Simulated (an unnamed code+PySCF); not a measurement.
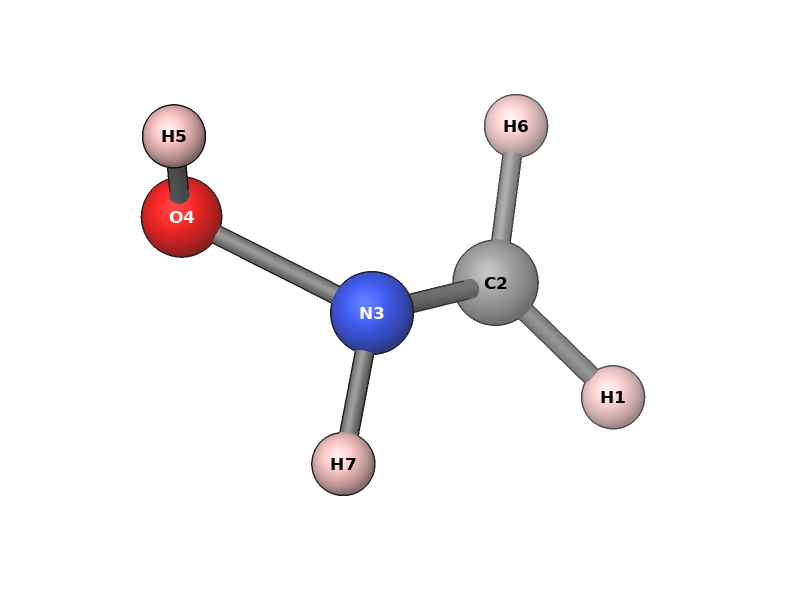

Simulated data, not a measurement (program: the unnamed code+PySCF).

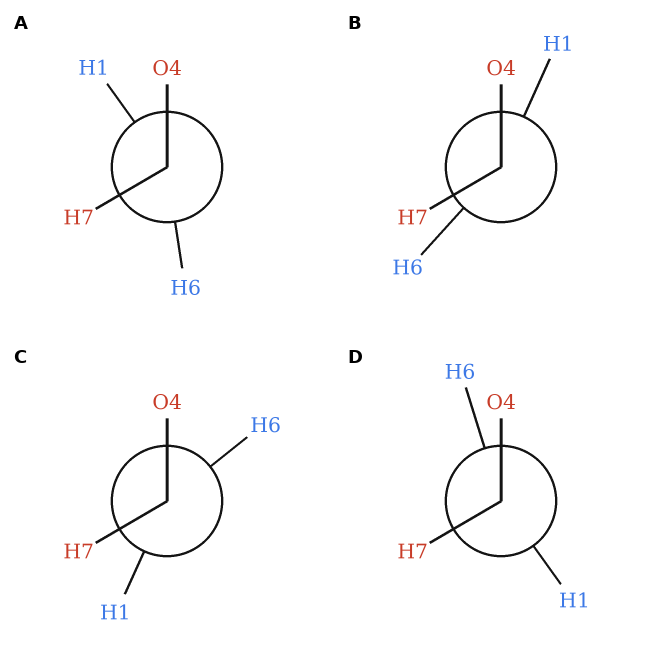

Distant atoms are faded towards the background colour. Bonds that would overlap in a projection are set slightly apart. The species is neutral and a spin doublet. Geometry: a fixed input geometry, not necessarily a minimum.

> Which Newman projection shows the view along N3–C2, with N3 in front?

C. The torsion angle O4–N3–C2–H1 is −156°, antiperiplanar (anti).
